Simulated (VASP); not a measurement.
## 1T-ZrS2 monolayer and its bilayer

Aim: relax 1T-ZrS2 monolayer, place its levels against the vacuum, then find how two sheets stack and bind.

Method: PBE with D3(BJ); plane waves and PAW (Zr_sv, S), in the first sound run; inputs show where later runs differ, in VASP 6.6.1.

## (1) Set-up

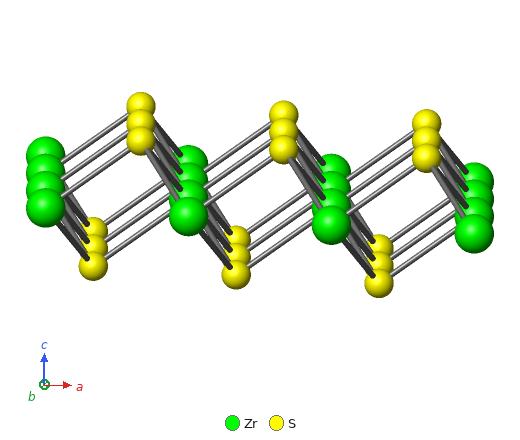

The starting structure, seen nearly edge on (zirconium green, sulfur yellow). 3×3×1 cells are drawn. Some periodic images of atoms are drawn too.

The cell holds 3 atoms: 1 Zr and 2 S. Cell: a = 3.680 Å, b = 3.680 Å, c = 22.000 Å, α = 90.0°, β = 90.0°, γ = 120.0°. Vacuum lies along c.

## (2) Relaxing the monolayer

The sheet's cell relaxes in its plane with the atoms, while the vacuum is kept.

Contents of INCAR:

```
SYSTEM = ZrS2
PREC = Normal
ENCUT = 350
EDIFF = 1E-06
NELM = 120
ISMEAR = 0
SIGMA = 0.03
LREAL = .FALSE.
ALGO = Normal
GGA = PE
IVDW = 12
NBANDS = 18
LASPH = .TRUE.
LORBIT = 11
LWAVE = .FALSE.
LCHARG = .FALSE.
KPAR = 4
IBRION = 2
NSW = 50
ISIF = 3
EDIFFG = -0.015
POTIM = 0.4
IDIPOL = 3
LDIPOL = .TRUE.
DIPOL = 0.5 0.5 0.5
LATTICE_CONSTRAINTS = .TRUE. .TRUE. .FALSE.
```

Contents of POSCAR:

```
ZrS2
1.0
    3.6800000000      0.0000000000      0.0000000000
   -1.8400000000      3.1869734859      0.0000000000
    0.0000000000      0.0000000000     22.0000000000
Zr S
1 2
Direct
    0.0000000000      0.0000000000      0.5000000000
    0.3333333333      0.6666666667      0.4318181818
    0.6666666667      0.3333333333      0.5681818182
```

Contents of KPOINTS:

```
Automatic mesh
0
Gamma
9 9 1
0 0 0
```

PAW data sets: Zr_sv and S (PBE family, release 64).

Started as:

```
> mpirun -np 4 vasp_std
```

Log:

```text
[banner, memory and clock lines left out]
running    4 mpi-ranks, on    1 nodes
 distrk:  each k-point on    1 cores,    4 groups
 distr:  one band on    1 cores,    1 groups

 POSCAR found type information on POSCAR ZrS
 POSCAR found :  2 types and       3 ions
 LDA part: xc-table for (Slater+PW92), standard interpolation
 POSCAR, INCAR and KPOINTS ok, starting setup
 FFT: planning ... GRIDC
 FFT: planning ... GRID_SOFT
 FFT: planning ... GRID
 WAVECAR not read
 entering main loop
       N       E                     dE             d eps       ncg     rms          rms(c)
DAV:   1     0.122530843053E+03    0.12253E+03   -0.91395E+03   576   0.750E+02
DAV:   2    -0.829368644227E+01   -0.13082E+03   -0.12742E+03   592   0.195E+02
DAV:   3    -0.233256886999E+02   -0.15032E+02   -0.14996E+02   772   0.567E+01
DAV:   4    -0.236431161505E+02   -0.31743E+00   -0.31695E+00   612   0.857E+00
DAV:   5    -0.236570499984E+02   -0.13934E-01   -0.13931E-01   688   0.135E+00    0.148E+01
DAV:   6    -0.214579342826E+02    0.21991E+01   -0.74917E+00   500   0.148E+01    0.742E+00
DAV:   7    -0.214041503258E+02    0.53784E-01   -0.66555E-01   672   0.434E+00    0.319E+00
DAV:   8    -0.214070019089E+02   -0.28516E-02   -0.89002E-02   574   0.177E+00    0.596E-01
DAV:   9    -0.214056479229E+02    0.13540E-02   -0.95329E-03   576   0.639E-01    0.477E-01
DAV:  10    -0.214048813579E+02    0.76656E-03   -0.21069E-03   664   0.317E-01    0.230E-01
DAV:  11    -0.214047608958E+02    0.12046E-03   -0.23568E-04   584   0.881E-02    0.554E-02
DAV:  12    -0.214045730817E+02    0.18781E-03   -0.39015E-04   590   0.809E-02    0.643E-02
DAV:  13    -0.214046457456E+02   -0.72664E-04   -0.91275E-06   590   0.165E-02    0.338E-02
DAV:  14    -0.214049695713E+02   -0.32383E-03   -0.81377E-05   542   0.404E-02    0.357E-02
DAV:  15    -0.214050336467E+02   -0.64075E-04   -0.16232E-05   582   0.158E-02    0.246E-02
DAV:  16    -0.214051395761E+02   -0.10593E-03   -0.21458E-06   518   0.874E-03    0.605E-03
DAV:  17    -0.214052014441E+02   -0.61868E-04   -0.20947E-06   518   0.544E-03    0.550E-03
DAV:  18    -0.214052300273E+02   -0.28583E-04   -0.67752E-07   452   0.393E-03    0.184E-03
DAV:  19    -0.214052350536E+02   -0.50263E-05   -0.10890E-07   422   0.145E-03    0.977E-04
DAV:  20    -0.214052377250E+02   -0.26714E-05   -0.95529E-08   384   0.105E-03    0.446E-04
DAV:  21    -0.214052382861E+02   -0.56106E-06   -0.18154E-08   358   0.455E-04
   1 F= -.22122690E+02 E0= -.22122690E+02  d E =-.221227E+02
 curvature:   0.00 expect dE= 0.000E+00 dE for cont linesearch  0.000E+00
 trial: gam= 0.00000 g(F)=  0.269E-01 g(S)=  0.693E-01 ort = 0.000E+00 (trialstep = 0.100E+01)
 search vector abs. value=  0.963E-01
 bond charge predicted
       N       E                     dE             d eps       ncg     rms          rms(c)
DAV:   1    -0.216432934061E+02   -0.23806E+00   -0.11133E+01   444   0.262E+01    0.594E+00
DAV:   2    -0.214458076581E+02    0.19749E+00   -0.63024E-01   492   0.630E+00    0.193E+00
DAV:   3    -0.213932534623E+02    0.52554E-01   -0.17085E-01   594   0.280E+00    0.644E-01
DAV:   4    -0.213955556805E+02   -0.23022E-02   -0.18341E-02   748   0.723E-01    0.359E-01
DAV:   5    -0.213978671538E+02   -0.23115E-02   -0.77798E-03   710   0.439E-01    0.191E-01
DAV:   6    -0.213980788029E+02   -0.21165E-03   -0.55517E-04   630   0.134E-01    0.909E-02
DAV:   7    -0.213981256518E+02   -0.46849E-04   -0.16414E-04   736   0.663E-02    0.453E-02
DAV:   8    -0.213981458377E+02   -0.20186E-04   -0.10340E-05   582   0.227E-02    0.114E-02
DAV:   9    -0.213981613920E+02   -0.15554E-04   -0.14122E-06   450   0.766E-03    0.618E-03
DAV:  10    -0.213982053264E+02   -0.43934E-04   -0.58383E-06   548   0.987E-03    0.355E-03
DAV:  11    -0.213982316430E+02   -0.26317E-04   -0.27135E-06   538   0.568E-03    0.406E-03
DAV:  12    -0.213982483834E+02   -0.16740E-04   -0.67420E-07   486   0.376E-03    0.272E-03
DAV:  13    -0.213982579753E+02   -0.95920E-05   -0.15744E-07   440   0.211E-03    0.143E-03
DAV:  14    -0.213982644916E+02   -0.65162E-05   -0.18553E-07   442   0.175E-03    0.383E-04
DAV:  15    -0.213982652675E+02   -0.77598E-06   -0.14316E-08   400   0.693E-04
   2 F= -.22153440E+02 E0= -.22153440E+02  d E =-.307496E-01
[...]
3 F= -.22158646E+02 E0= -.22158646E+02  d E =-.359556E-01
[...]
4 F= -.22160303E+02 E0= -.22160303E+02  d E =-.165748E-02
 trial-energy change:   -0.001657  1 .order   -0.001660   -0.001908   -0.001412
 step:   3.6400(harm=  3.6400)  dis= 0.02101  next Energy=   -22.162315 (dE=-0.367E-02)
 bond charge predicted
       N       E                     dE             d eps       ncg     rms          rms(c)
DAV:   1    -0.214293674133E+02   -0.12454E-01   -0.75011E-01   446   0.585E+00    0.741E-01
DAV:   2    -0.214246784563E+02    0.46890E-02   -0.43988E-02   546   0.154E+00    0.365E-01
DAV:   3    -0.214231784520E+02    0.15000E-02   -0.22054E-03   590   0.346E-01    0.215E-01
DAV:   4    -0.214228312627E+02    0.34719E-03   -0.15773E-03   696   0.225E-01    0.107E-01
DAV:   5    -0.214228835434E+02   -0.52281E-04   -0.23090E-04   734   0.802E-02    0.504E-02
DAV:   6    -0.214228923729E+02   -0.88294E-05   -0.11680E-04   716   0.521E-02    0.576E-03
DAV:   7    -0.214228945580E+02   -0.21852E-05   -0.57780E-06   516   0.162E-02    0.483E-03
DAV:   8    -0.214228948256E+02   -0.26750E-06   -0.53862E-07   316   0.433E-03
   5 F= -.22162303E+02 E0= -.22162303E+02  d E =-.365716E-02
 curvature:  -1.86 expect dE=-0.134E-04 dE for cont linesearch -0.312E-07
 trial: gam=-0.00815 g(F)=  0.924E-06 g(S)=  0.631E-05 ort = 0.588E-05 (trialstep = 0.148E+01)
 search vector abs. value=  0.727E-05
 reached required accuracy - stopping structural energy minimisation
```

Run time: 33 s. Hardware: 4 MPI ranks of AMD EPYC 7R43, shared host; peak memory 0.72 GiB.

The logs omit lines about the potential files and the build; timing stands in the text.

OUTCAR, selected parts (step 2):

```text
ion  position               nearest neighbor table
   1  0.000  0.000  0.500-   2 2.60   3 2.60   2 2.60   3 2.60   3 2.60   2 2.60
   2  0.333  0.667  0.432-   1 2.60   1 2.60   1 2.60
   3  0.667  0.333  0.568-   1 2.60   1 2.60   1 2.60

  LATTYP: Found a hexagonal cell.
 ALAT       =     3.6800000000
 C/A-ratio  =     5.9782608696

 Subroutine GETGRP returns: Found 12 space group operations
 (whereof 12 operations were pure point group operations)

The static configuration has the point symmetry D_3d.

 Found     12 irreducible k-points:

   k-points           NKPTS =     12   k-points in BZ     NKDIM =     12   number of bands    NBANDS=     18

   dimension x,y,z NGX =    18 NGY =   18 NGZ =  108
   dimension x,y,z NGXF=    36 NGYF=   36 NGZF=  216

   ENCUT  =  350.0 eV  25.72 Ry    5.07 a.u.   5.61  5.61 33.56*2*pi/ulx,y,z

   NELECT =      24.0000    total number of electrons

 k-points in reciprocal lattice and weights: Automatic mesh
   0.00000000  0.00000000  0.00000000       0.012
   0.11111111  0.00000000  0.00000000       0.074
   0.22222222 -0.00000000  0.00000000       0.074
   0.33333333 -0.00000000  0.00000000       0.074
   0.44444444 -0.00000000  0.00000000       0.074
   0.11111111  0.11111111  0.00000000       0.074
   0.22222222  0.11111111  0.00000000       0.148
   0.33333333  0.11111111  0.00000000       0.148
   0.44444444  0.11111111  0.00000000       0.074
   0.22222222  0.22222222  0.00000000       0.074
   0.33333333  0.22222222  0.00000000       0.148
   0.33333333  0.33333333  0.00000000       0.025

 Edisp (eV)   -0.74339

 dipolmoment           0.000000      0.000000      0.000000 electrons x Angstroem

 average (electrostatic) potential at core
       1 -87.2600       2 -93.7826       3 -93.7826

 E-fermi :  -3.2860

 k-point     1 :       0.0000    0.0000    0.0000
  band No.  band energies     occupation
    ...
      8      -6.0480      2.00000
      9      -6.0480      2.00000
     10      -4.3429      2.00000
     11      -3.4390      2.00000
     12      -3.4389      2.00000
     13      -1.7562      0.00000
     14      -1.7562      0.00000
     15      -0.8891      0.00000
     16       1.7801      0.00000
     17       1.7801      0.00000
    ...

 k-point     2 :       0.1111    0.0000    0.0000
  band No.  band energies     occupation
    ...
      8      -6.3062      2.00000
      9      -5.9747      2.00000
     10      -4.2142      2.00000
     11      -4.0650      2.00000
     12      -3.7670      2.00000
     13      -1.6910      0.00000
     14      -1.3496      0.00000
     15      -0.7076      0.00000
     16       1.2645      0.00000
     17       1.7103      0.00000
    ...

 k-point     3 :       0.2222   -0.0000    0.0000
  band No.  band energies     occupation
    ...
      8      -6.5357      2.00000
      9      -5.8321      2.00000
     10      -5.4763      2.00000
     11      -4.2173      2.00000
     12      -3.9006      2.00000
     13      -1.8989      0.00000
     14      -0.7064      0.00000
     15      -0.3140      0.00000
     16       1.0595      0.00000
     17       1.6985      0.00000
    ...

 Edisp (eV)   -0.73941

  Total       0.01566     0.01566    -0.11144    -0.00000     0.00000    -0.00000
  in kB       0.09924     0.09924    -0.70629    -0.00000     0.00000    -0.00000
  external pressure =       -0.17 kB  Pullay stress =        0.00 kB

  energy-cutoff  :      350.00
  volume of cell :      252.78
      direct lattice vectors                 reciprocal lattice vectors
     3.642490263  0.000000000  0.000000000     0.274537453  0.158504272  0.000000000
    -1.821245132  3.154489101  0.000000000    -0.000000000  0.317008545  0.000000000
     0.000000000  0.000000000 22.000000000     0.000000000  0.000000000  0.045454545

 POSITION                                       TOTAL-FORCE (eV/Angst)
 -----------------------------------------------------------------------------------
     -0.00000      0.00000     11.00000         0.000000      0.000000     -0.000000
     -0.00000      2.10299      9.53768        -0.000000     -0.000000     -0.003459
      1.82125      1.05150     12.46232         0.000000      0.000000      0.003459
 -----------------------------------------------------------------------------------
    total drift:                                0.000000     -0.000000     -0.000000

  FREE ENERGIE OF THE ION-ELECTRON SYSTEM (eV)
  ---------------------------------------------------
  free  energy   TOTEN  =       -22.1623031132 eV

  energy  without entropy=      -22.1623031132  energy(sigma->0) =      -22.16230311

 reached required accuracy - stopping structural energy minimisation

 vacuum level on the upper side and lower side of the slab         2.826         2.826

 total charge
# of ion       s       p       d       tot
------------------------------------------
    1        2.172   6.025   1.443   9.640
    2        1.345   2.414   0.000   3.759
    3        1.345   2.414   0.000   3.759
--------------------------------------------------
tot          4.862  10.854   1.443  17.158

[... 3 further parts left out ...]
```

CONTCAR:

```
ZrS2
   1.00000000000000
     3.6424902634766281    0.0000000000000000    0.0000000000000000
    -1.8212451317383140    3.1544891011823313    0.0000000000000000
     0.0000000000000000    0.0000000000000000   22.0000000000000000
  Zr              S
     1     2
Direct
     0.0000000000000000    0.0000000000000000    0.5000000000000000
     0.3333333332999970    0.6666666667000030    0.4335309668237637
     0.6666666667000030    0.3333333332999970    0.5664690331762363
```

The gap is read on the k-mesh alone, so it is an upper bound where the band edges lie off the mesh. The run keeps the 12 symmetry operations of its start, so it cannot find a distortion of lower symmetry.

The steps of the relaxation:

| step | energy less that of the first step (eV) | largest force (eV/Å) | pressure (GPa) | volume (Å³) |
| --- | --- | --- | --- | --- |
| 1 | 0.0000 | 0.5909 | -1.07 | 258.02 |
| 2 | -0.0308 | 0.0458 | 0.37 | 247.23 |
| 3 | -0.0360 | 0.1367 | -0.05 | 250.11 |
| 4 | -0.0376 | 0.1002 | -0.04 | 250.81 |
| 5 | -0.0396 | 0.0035 | -0.02 | 252.78 |

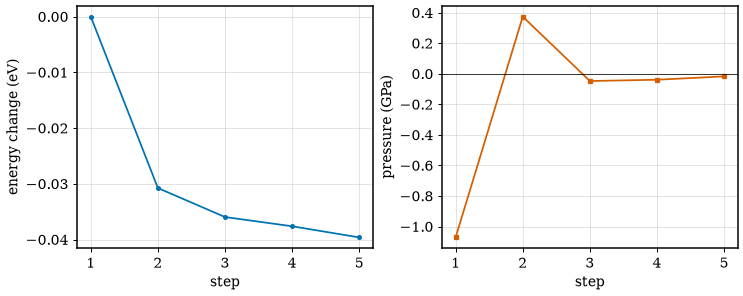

Energy and pressure along the relaxation.

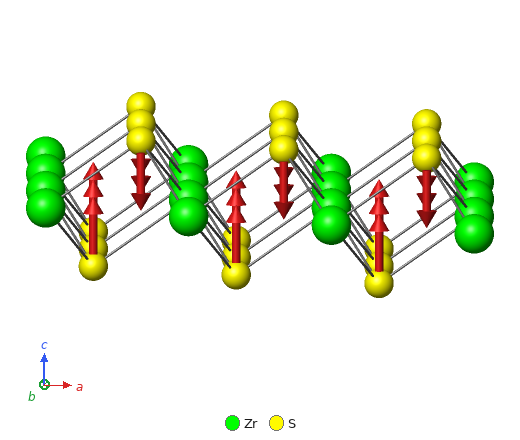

Displacements in the relaxation, exaggerated, measured against the changing cell; the longest in the cell stands for 0.04 Å. 3×3×1 cells are drawn. Some periodic images of atoms are drawn too.

| cell as run | before | after | change |
| --- | --- | --- | --- |
| a (Å) | 3.680 | 3.642 | -1.0 % |
| b (Å) | 3.680 | 3.642 | -1.0 % |

The atoms that moved most (Å, along periodic axes as changes of fractional coordinates times the final cell, across vacuum about the mean position):

| atom | dx | dy | dz | length |
| --- | --- | --- | --- | --- |
| S2 | 0.000 | 0.000 | 0.038 | 0.038 |
| S3 | 0.000 | 0.000 | -0.038 | 0.038 |

The relaxed structure:

```xyz
3
Lattice="3.6425 0.0000 0.0000 -1.8212 3.1545 0.0000 0.0000 0.0000 22.0000" Properties=species:S:1:pos:R:3
Zr    0.0000    0.0000   11.0000
S     0.0000    2.1030    9.5377
S     1.8212    1.0515   12.4623
```

Numbers from this step:

```
electronic cycles              : 65
electrons                      : 24
free energy (TOTEN)            : -22.16 eV
Fermi energy                   : -3.286 eV
metallic                       : no
dipole moment                  : 0, 0, 0 e·Å
gap on the k-mesh              : 1.103 eV
least direct gap on the k-mesh : 1.683 eV
```

The run ended after 5 ionic steps, 0.040 eV below its first step, once forces and stress met EDIFFG = -0.015.

## (3) A second relaxation

The plane waves were chosen for the start cell, so the relaxation is repeated from its end.

Edit INCAR of step 2 so:

```diff
@@ -18,3 +18,3 @@
 IBRION = 2
-NSW = 50
+NSW = 30
 ISIF = 3
```

Contents of POSCAR:

```
ZrS2
1.0
    3.6424902635      0.0000000000      0.0000000000
   -1.8212451317      3.1544891012      0.0000000000
    0.0000000000      0.0000000000     22.0000000000
Zr S
1 2
Direct
    0.0000000000      0.0000000000      0.5000000000
    0.3333333333      0.6666666667      0.4335309668
    0.6666666667      0.3333333333      0.5664690332
```

KPOINTS is that of step 2.

Started as:

```
> mpirun -np 4 vasp_std
```

Log:

```text
[... set-up lines as in an earlier step ...]
 entering main loop
       N       E                     dE             d eps       ncg     rms          rms(c)
DAV:   1     0.139229739091E+03    0.13923E+03   -0.91097E+03   544   0.750E+02
DAV:   2    -0.742606247070E+01   -0.14666E+03   -0.14436E+03   580   0.205E+02
DAV:   3    -0.232183588461E+02   -0.15792E+02   -0.15749E+02   808   0.600E+01
DAV:   4    -0.235249468852E+02   -0.30659E+00   -0.30606E+00   590   0.883E+00
DAV:   5    -0.235434194654E+02   -0.18473E-01   -0.18467E-01   710   0.152E+00    0.162E+01
DAV:   6    -0.214766535243E+02    0.20668E+01   -0.70268E+00   512   0.145E+01    0.792E+00
DAV:   7    -0.214183298364E+02    0.58324E-01   -0.71245E-01   674   0.444E+00    0.320E+00
DAV:   8    -0.214230119684E+02   -0.46821E-02   -0.76099E-02   592   0.166E+00    0.659E-01
DAV:   9    -0.214209802260E+02    0.20317E-02   -0.84700E-03   592   0.585E-01    0.440E-01
DAV:  10    -0.214199401923E+02    0.10400E-02   -0.28468E-03   640   0.346E-01    0.253E-01
DAV:  11    -0.214199477586E+02   -0.75664E-05   -0.28779E-04   580   0.117E-01    0.550E-02
DAV:  12    -0.214197394851E+02    0.20827E-03   -0.53473E-04   592   0.912E-02    0.500E-02
DAV:  13    -0.214198053166E+02   -0.65831E-04   -0.12555E-05   584   0.188E-02    0.284E-02
DAV:  14    -0.214202362004E+02   -0.43088E-03   -0.59375E-05   552   0.368E-02    0.267E-02
DAV:  15    -0.214203114181E+02   -0.75218E-04   -0.27461E-05   572   0.199E-02    0.155E-02
DAV:  16    -0.214204469505E+02   -0.13553E-03   -0.39858E-06   564   0.105E-02    0.384E-03
DAV:  17    -0.214204983620E+02   -0.51411E-04   -0.11190E-06   504   0.421E-03    0.289E-03
DAV:  18    -0.214205245342E+02   -0.26172E-04   -0.63398E-07   458   0.333E-03    0.148E-03
DAV:  19    -0.214205323997E+02   -0.78655E-05   -0.27767E-07   442   0.197E-03    0.454E-04
DAV:  20    -0.214205339274E+02   -0.15277E-05   -0.47423E-08   386   0.784E-04    0.349E-04
DAV:  21    -0.214205344673E+02   -0.53982E-06   -0.18988E-08   376   0.441E-04
   1 F= -.22159943E+02 E0= -.22159943E+02  d E =-.221599E+02
 curvature:   0.00 expect dE= 0.000E+00 dE for cont linesearch  0.000E+00
 trial: gam= 0.00000 g(F)=  0.129E-05 g(S)=  0.102E-05 ort = 0.000E+00 (trialstep = 0.100E+01)
 search vector abs. value=  0.231E-05
 reached required accuracy - stopping structural energy minimisation
```

The job ended after 11 s (4 MPI ranks; peak memory 0.68 GiB).

OUTCAR, selected parts (step 3):

```text
  LATTYP: Found a hexagonal cell.
 ALAT       =     3.6424902635
 C/A-ratio  =     6.0398239689

The static configuration has the point symmetry D_3d.

 Found     12 irreducible k-points:

   ENCUT  =  350.0 eV  25.72 Ry    5.07 a.u.   5.56  5.56 33.56*2*pi/ulx,y,z

   NELECT =      24.0000    total number of electrons

 E-fermi :  -3.2878

 k-point     1 :       0.0000    0.0000    0.0000
  band No.  band energies     occupation
    ...
      8      -6.0509      2.00000
      9      -6.0509      2.00000
     10      -4.3454      2.00000
     11      -3.4417      2.00000
     12      -3.4417      2.00000
     13      -1.7592      0.00000
     14      -1.7592      0.00000
     15      -0.8919      0.00000
     16       1.7772      0.00000
     17       1.7772      0.00000
    ...

 k-point     2 :       0.1111   -0.0000    0.0000
  band No.  band energies     occupation
    ...
      8      -6.3091      2.00000
      9      -5.9775      2.00000
     10      -4.2169      2.00000
     11      -4.0676      2.00000
     12      -3.7697      2.00000
     13      -1.6939      0.00000
     14      -1.3525      0.00000
     15      -0.7104      0.00000
     16       1.2616      0.00000
     17       1.7077      0.00000
    ...

 Edisp (eV)   -0.73941

  Total       0.00631     0.00631    -0.10918     0.00000     0.00000     0.00000
  in kB       0.03997     0.03997    -0.69202     0.00000     0.00000     0.00000
  external pressure =       -0.20 kB  Pullay stress =        0.00 kB

  energy-cutoff  :      350.00
  volume of cell :      252.78
      direct lattice vectors                 reciprocal lattice vectors
     3.642490264  0.000000000  0.000000000     0.274537453  0.158504272  0.000000000
    -1.821245132  3.154489101  0.000000000     0.000000000  0.317008545  0.000000000
     0.000000000  0.000000000 22.000000000     0.000000000  0.000000000  0.045454545

 POSITION                                       TOTAL-FORCE (eV/Angst)
 -----------------------------------------------------------------------------------
      0.00000      0.00000     11.00000         0.000000      0.000000      0.000000
     -0.00000      2.10299      9.53768        -0.000000     -0.000000     -0.004088
      1.82125      1.05150     12.46232         0.000000      0.000000      0.004088
 -----------------------------------------------------------------------------------
    total drift:                                0.000000      0.000000      0.000000

  FREE ENERGIE OF THE ION-ELECTRON SYSTEM (eV)
  ---------------------------------------------------
  free  energy   TOTEN  =       -22.1599427548 eV

  energy  without entropy=      -22.1599427548  energy(sigma->0) =      -22.15994275

 vacuum level on the upper side and lower side of the slab         2.867         2.867

[... 6 parts as in an earlier step ...]

[... 7 further parts left out ...]
```

CONTCAR:

```
ZrS2
   1.00000000000000
     3.6424902635000000    0.0000000000000000    0.0000000000000000
    -1.8212451317000000    3.1544891011999998    0.0000000000000000
     0.0000000000000000    0.0000000000000000   22.0000000000000000
  Zr              S
     1     2
Direct
     0.0000000000000000    0.0000000000000000    0.5000000000000000
     0.3333333332999970    0.6666666667000030    0.4335309667999994
     0.6666666667000030    0.3333333332999970    0.5664690332000006
```

Little changed from the start: no atom moved by 0.005 Å and no cell edge by 0.1 %.

Numbers from this step:

- electronic cycles: 21
- Fermi energy: -3.288 eV
- least direct gap on the k-mesh: 1.682 eV

The start already met the threshold, so nothing moved.

[end of part 1 of 6]

[Lines on the potential files, build, host, timing and source positions are cut from VASP's logs without a mark.]

[Logs are printed without paths, hosts, clocks, repeated set-up lines and the standing remarks that a program may print on its own settings, such as how far it seeks lower states.]

[Hosts, paths, dates, database ids (printed as entryN), source tags and the programs' standing remarks are cut or masked in the printed files.]

[Runs that stopped without an error message from VASP are left out.]

[In band tables of VASP the shares of atoms and orbitals are scaled to a sum of 1 inside the atoms' spheres.]
